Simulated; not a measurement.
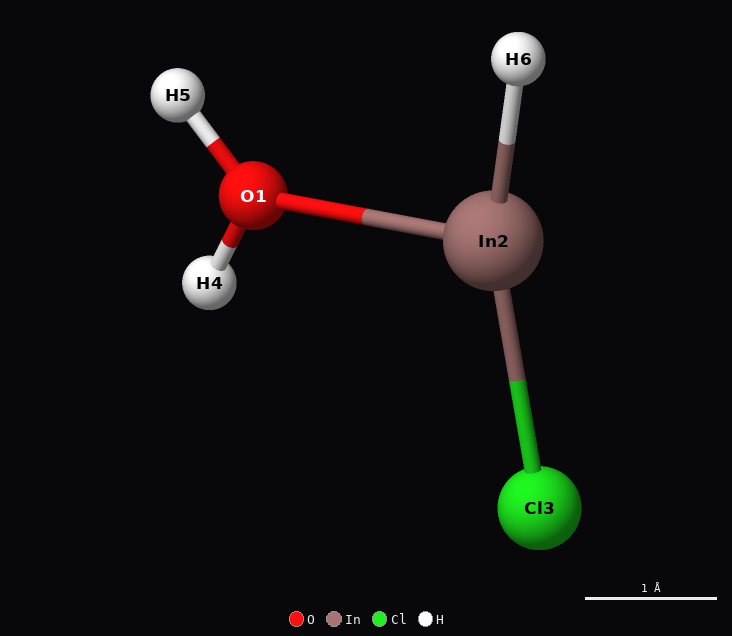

The atoms are numbered. State: charge +1, singlet. Computed geometry: PBE0-D4/def2-TZVP optimisation. No frequency run is at hand to confirm it as a minimum.

What are the angles In2–O1–H4, In2–O1–H5, H4–O1–H5, O1–In2–Cl3, O1–In2–H6, Cl3–In2–H6?

| angle | degrees |
| --- | --- |
| In2–O1–H4 | 121.6 |
| In2–O1–H5 | 129.8 |
| H4–O1–H5 | 108.7 |
| O1–In2–Cl3 | 94.3 |
| O1–In2–H6 | 104.7 |
| Cl3–In2–H6 | 160.9 |

Time and hardware: the PBE0-D4/def2-TZVP relaxation behind this (6 atoms in its input) took 27 s of wall time on 2 threads of Arm Neoverse V2. The host was shared, and the program was a development build.
